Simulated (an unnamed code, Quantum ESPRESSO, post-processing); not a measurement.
# Screening and band shifts of 1T-SrClBr, 1 layer, part 5 of 7

How does 1T-SrClBr, 1 layer respond to a gate-like field without added charge?

Quantum ESPRESSO 7.5; plane-wave DFT, LDA, GBRV ultrasoft pseudopotentials; geometry and cross-check by the unnamed code with PAW datasets.

So far. Step 13 (Band structure: field -0.2 V/Å): Upper empty bands that drop with the field can be states of the vacuum, held by the sawtooth; they depend on the cell's width. Step 13 (Band structure: field -0.2 V/Å): Along this path the valence top lies at Γ and the conduction bottom at Γ.

**14. Valence density**

The density shows how far the electrons spill into the vacuum.

Contents of f0.rho.in:

```
&inputpp
  prefix = 'f0'
  outdir = './out'
  filplot = 'f0.rho.dat'
  plot_num = 0
/
```

On the command line:

```
$ OMP_NUM_THREADS=1 mpirun -n 2 pp.x -in f0.rho.in > f0.rho.out
```

Numbers of over 12 decimals in the logs are rounded to 6 here.

Output:

```text
[banner, memory and clock lines left out]
Program POST-PROC v.7.5 starts

          URL

     ./out/f0.save/

     IMPORTANT: XC functional enforced from input :
     Exchange-correlation= PZ
                           (   1   1   0   0   0   0   0)
     Any further DFT definition will be discarded
     Please, verify this is what you really want

     negative rho (up, down):  7.972E-02 0.000E+00

     Adding external electric field

     Computed dipole along edir(3) :
        Dipole                0.0736 Ry au,          0.1871 Debye
        Dipole field          0.0004 Ry au,

        Potential amp.       -0.0281 Ry
        Total length         37.3170 bohr

     Calling punch_plot, plot_num =   0
     Writing data to file  f0.rho.dat
     Message from routine chdens:
     namelist plot not found or invalid, exiting
```

This step gave:

| Quantity | Value |
| --- | --- |
| electrons by integration | 24.00 e |

Mean over planes. The valence density, planar mean by z:

| z (Å) | valence density, planar mean (e/Å³) |
| --- | --- |
| 4 | 4.4e-7 |
| 6 | 2.5e-4 |
| 8 | 0.123 |
| 10 | 0.357 |
| 12 | 0.273 |
| 14 | 0.00113 |
| 16 | 1.7e-6 |

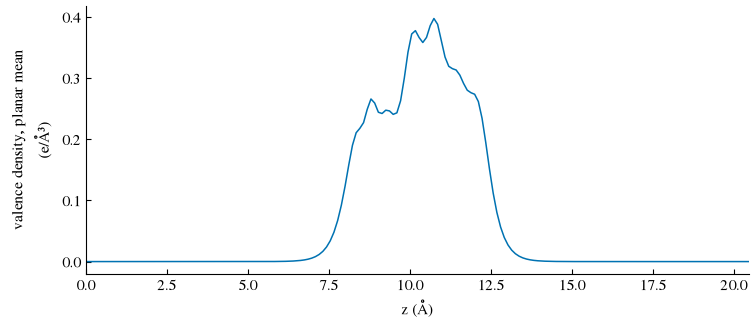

Valence density, planar mean, plotted against z.

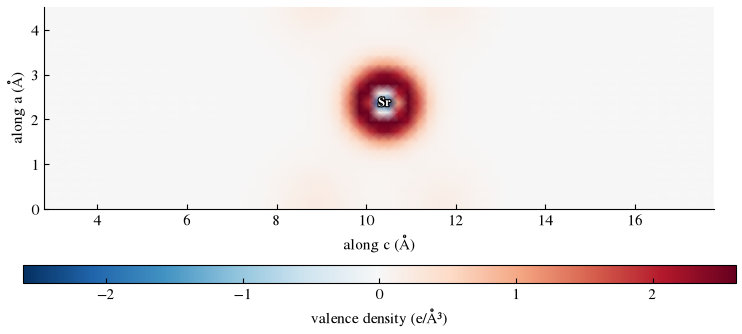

Valence density in the ca plane at fractional y = 0.000, with atoms of Sr within 0.2 Å of it. It is the smooth field of the valence electrons, not physical close to the nuclei. The map starts off the cell's origin, so that atoms lie inside it. The far vacuum is left out of the map.

The density integrates to 24.000 electrons, as the 24 of the input ask.

**15. Valence density**

Contents of f2.rho.in:

```
&inputpp
  prefix = 'f2'
  outdir = './out'
  filplot = 'f2.rho.dat'
  plot_num = 0
/
```

On the command line:

```
$ OMP_NUM_THREADS=1 mpirun -n 2 pp.x -in f2.rho.in > f2.rho.out
```

**16. Charge moved by a field of 0.2 V/Å**

This step gave:

```
largest charge moved across a plane : 8.76e-4 e/Å²
dipole step                         : -0.7570 eV
```

The planar mean by z:

| z (Å) | planar mean (e/Å³) |
| --- | --- |
| 2 | 9.9e-10 |
| 4 | 1.8e-7 |
| 6 | 2.9e-5 |
| 8 | 6.1e-4 |
| 10 | -1.5e-4 |
| 12 | -2.4e-4 |
| 14 | -7.3e-5 |
| 16 | -4.0e-7 |
| 18 | -1.5e-9 |

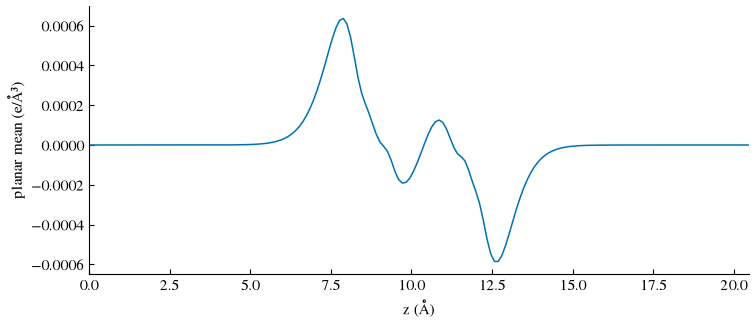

Planar mean, plotted against z.

Table of running integral, electrons below z by z:

| z (Å) | running integral, electrons below z (e/Å²) |
| --- | --- |
| 4 | 7.9e-8 |
| 6 | 1.3e-5 |
| 8 | 6.4e-4 |
| 10 | 7.6e-4 |
| 12 | 7.2e-4 |
| 14 | 2.6e-5 |
| 16 | 1.2e-7 |
| 18 | 0 |

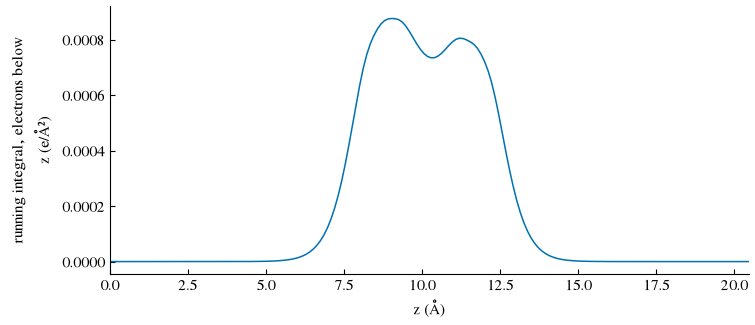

Running integral, electrons below z against z.

**17. Polarisability from the dipole between 0 and 0.1 V/A**

Numbers from this step:

| Property | Result |
| --- | --- |
| change of slope in the vacuum | 0.10000 eV/Å |
| polarisability a cell | 5.324 Å³ |
| sheet polarisability 4πα/A | 3.788 Å |

Table of change of the potential energy, second field less first by z:

| z (Å) | change of the potential energy, second field less first (eV) |
| --- | --- |
| 0 | -0.409 |
| 2 | -0.628 |
| 4 | -0.428 |
| 6 | -0.229 |
| 8 | -0.0618 |
| 10 | -0.00914 |
| 12 | 0.0513 |
| 14 | 0.194 |
| 16 | 0.393 |
| 18 | 0.593 |
| 20 | 0.697 |

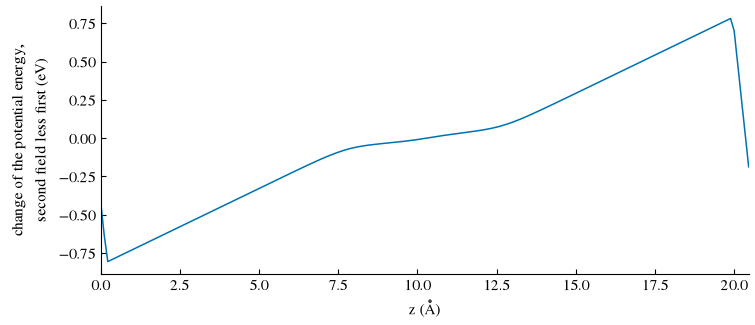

Change of the potential energy, second field less first, plotted against z.

**18. Dipole against field**

Dipole along the normal, dipole moment against applied field:

| applied field (V/Å) | dipole along the normal, dipole moment (e·Å) |
| --- | --- |
| -0.200 | -0.0349 |
| 0.000 | 0.0390 |
| 0.100 | 0.0759 |
| 0.200 | 0.113 |

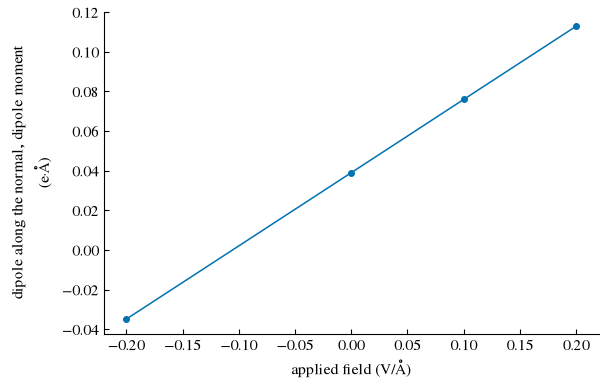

Dipole along the normal, dipole moment against applied field.

**19. The same in the unnamed code: field 0.1 V/Å**

As a check, the same structure is run in the unnamed code.

Level of this step: plane-wave DFT, PBE, unnamed-code PAW (unnamed code).

Contents of input.yaml:

```yaml
crystal:
  lattice:
    - [4.5164342999, 0.0, 0.0]
    - [-2.2582171499, 3.9113468382, 0.0]
    - [0.0, 0.0, 20.5701222601]
  atoms:
    - { symbol: Br, position: [0.6666666667, 0.3333333333, 0.4281054194] }
    - { symbol: Sr, position: [0.0, 0.0, 0.5066922418] }
    - { symbol: Cl, position: [0.3333333333, 0.6666666667, 0.5725126017] }
kpoints:
  mp_grid: { grid: [6, 6, 1] }
hamiltonian:
  xc: pbe
scf:
  occupations: { method: fermi_dirac, width: 0.054 }
  convergence: { dr2_threshold: 1.0e-09 }
efield:
  axis: 3
  dipole_correction: true
  ramp_position: 0.97
  ramp_width: 0.04
  amplitude: 0.1
output:
  write_potential: true
  write_density: true
  volumetric_format: npy
```

On the command line:

```
$ dft run input.yaml --threads 2 --pin off --max-ram 4096MiB --backend cpu --events-out ev --progress --plain --runs-dir out
```

Output:

```text
[...]
Crystal: 3 atoms, lattice volume = 363.378 Å³
Basis set: ecut = 420 eV, 7119 PW (Γ)
Bands: 16, of which v1, the nominal top of the filled ones, is band 12 counted from 1 (11 counted from 0)
Symmetry: 6 space group operations
[...]
k-points: 7 of 36 (time reversal used)
[...]
SCF iter   1: F=—  HF=-7414.073495 eV  |F-HF|=—  |Δ(HF+E_count)|=         —  Δρ=1.28e-2  dr2=1.26e0  ethr=3.10e-3  p=0.046 e·Å  D=2.28e-2 V/Å  ΔV_dip=-0.47 eV  dr2_dipole=4.68e-4  V_vac-E_F(+/−)=6.73/5.34 eV  ⟨swp⟩=14.4  Hψ=1111  notcnv=0
[...]
SCF iter  10: F=-7413.780362 eV  HF=-7413.780362 eV  |F-HF|=4.09e-11  |Δ(HF+E_count)|=  2.51e-10  Δρ=1.56e-7  dr2=1.27e-10  ethr=4.17e-12  p=0.077 e·Å  D=3.82e-2 V/Å  ΔV_dip=-0.79 eV  dr2_dipole=2.02e-11  V_vac-E_F(+/−)=5.42/4.34 eV  ⟨swp⟩=3.0  Hψ=244  notcnv=0
SCF 1 converged in 10 iterations: F = -7413.780362 eV  dr2 = 1.27e-10
[...]
SCF converged after 10 iterations
Free energy (F): -7413.780362 eV
[...]
Internal energy: -7413.780362 eV  (E = F + TS)
E sigma→0 (E₀):  -7413.780362 eV
Fermi energy:    -2.259898 eV
Dipole field:    D = 0.038203 V/Å  (p = 0.076718 e·Å, saw-weighted, corrected)
Work function:   not extracted (applied field tilts the vacuum); planar V_es + V_field profile in the machine report
[...]
--- Band table (eV; the first three rows and the last of 7) ---
  k-point 0: bands = [... 8 lower, -6.1328, -5.1138, -5.0182, -5.0182, 0.3383, 1.4652, 1.4652, 1.7133]
  k-point 1: bands = [... 8 lower, -6.0973, -5.3040, -5.0925, -5.0195, 0.8263, 1.2628, 1.7655, 1.7948]
  k-point 2: bands = [... 8 lower, -6.0321, -5.5229, -5.2250, -5.0637, 0.8142, 1.9478, 2.2225, 2.4033]
  k-point 6: bands = [... 8 lower, -6.0115, -5.4903, -5.4074, -5.2329, 1.6090, 1.6327, 2.0203, 3.2055]
```

It took 3.2 s on 2 threads; peak memory 0.43 GiB.

This step gave:

* free energy: -7413.7804 eV
* Fermi energy: -2.260 eV
* gap by band count: 5.356 eV
* dipole along the normal: 0.07672 e·Å

At 0.1 V/Å the unnamed code's dipole is 0.0767 e Å against 0.0759 from pw.x, under another functional.

**20. The same in the unnamed code: field -0.1 V/Å**

input.yaml is the input of step 19 with these lines changed:

```diff
@@ -21,3 +21,3 @@
   ramp_width: 0.04
-  amplitude: 0.1
+  amplitude: -0.1
 output:
```

Output:

```text
[...]
Crystal: 3 atoms, lattice volume = 363.378 Å³
Basis set: ecut = 420 eV, 7119 PW (Γ)
Bands: 16, of which v1, the nominal top of the filled ones, is band 12 counted from 1 (11 counted from 0)
Symmetry: 6 space group operations
[...]
k-points: 7 of 36 (time reversal used)
[...]
--- Band table (eV; the first three rows and the last of 7) ---
  k-point 0: bands = [... 8 lower, -6.2213, -5.0995, -4.9806, -4.9806, 0.2807, 1.4370, 1.4370, 1.6086]
  k-point 1: bands = [... 8 lower, -6.1900, -5.2615, -5.0507, -5.0045, 0.7523, 1.2173, 1.7369, 1.7822]
  k-point 2: bands = [... 8 lower, -6.1346, -5.4985, -5.1735, -5.0380, 0.7844, 1.8109, 2.1980, 2.4275]
  k-point 6: bands = [... 8 lower, -6.0663, -5.4935, -5.3763, -5.1738, 1.5617, 1.5882, 2.0043, 3.1861]
[key lines of the parts left out:]
SCF converged after 10 iterations
Free energy (F): -7413.772347 eV
Fermi energy:    -2.275804 eV
Dipole field:    D = 0.001707 V/Å  (p = 0.003427 e·Å, saw-weighted, corrected)
```

The job ended after 3.1 s (2 threads; peak memory 0.43 GiB).

This step gave:

* free energy: -7413.7723 eV
* Fermi energy: -2.276 eV
* gap by band count: 5.261 eV
* dipole along the normal: 0.003427 e·Å

**21. Dipole against field, the unnamed code**

Table of dipole along the normal, dipole moment by applied field:

| applied field (V/Å) | dipole along the normal, dipole moment (e·Å) |
| --- | --- |
| -0.1000 | 0.00343 |
| 0.0000 | 0.0401 |
| 0.1000 | 0.0767 |

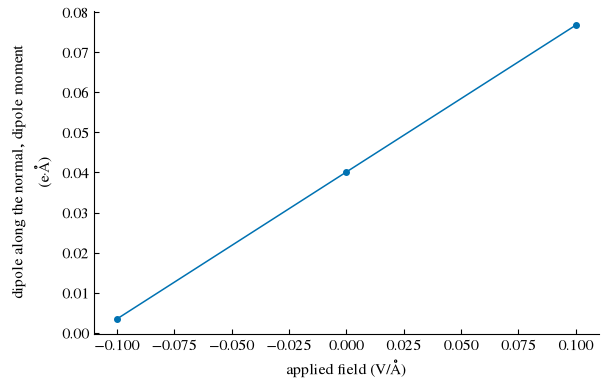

Dipole along the normal, dipole moment against applied field.

(Continued in part 6 of 7.)

[Logs are printed without paths, hosts, clocks, repeated set-up lines and the standing remarks that a program may print on its own settings, such as how far it seeks lower states.]

[Hosts, paths, dates, database ids (printed as entryN), source tags and the programs' standing remarks are cut or masked in the printed files.]

[Maps of the electrostatic potential energy from the unnamed code leave out the sawtooth potential of an applied field or a dipole correction, so their vacuum need not be flat; planar profiles and work functions include it.]
